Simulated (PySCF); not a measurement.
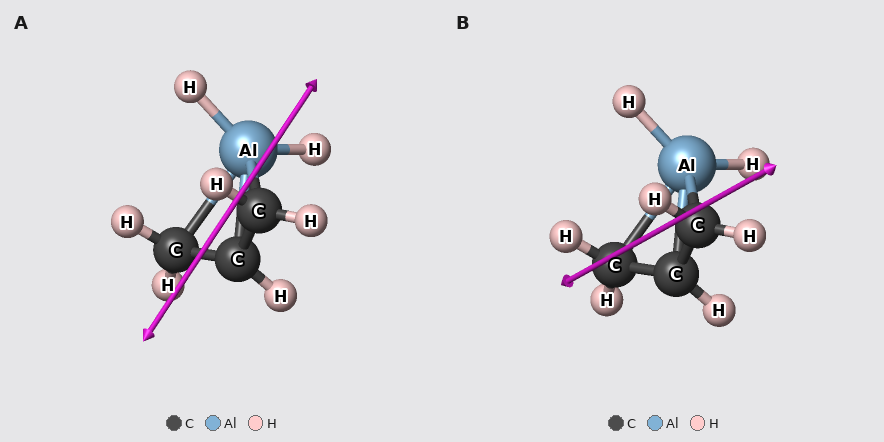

The double arrows show the directions of two transition dipoles from the ground state (lengths mean nothing). Computed geometry: PBE0-D3(BJ)/def2-SVP optimisation. No frequency run is at hand to confirm it as a minimum. Method: TDDFT LC-wPBE/def2-SVPD, vertical, gas phase, core orbitals frozen in the response (PySCF 2.14.0).

Question: One belongs to singlet state 2 and one to singlet state 9. Which is which?

Answer: A: state 2, 6.90 eV (180 nm), oscillator strength 0.14, mainly HOMO → LUMO+2 (weight 0.81).
B: state 9, 8.08 eV (154 nm), oscillator strength 0.061, mainly HOMO → LUMO+5 (weight 0.82).

Time and hardware: the TDDFT LC-wPBE/def2-SVPD run behind this (11 atoms in its input) took 26 s of wall time on one thread of Intel Xeon Platinum 8488C, with a peak memory of 0.56 GiB. The host was shared, so the time is rough.
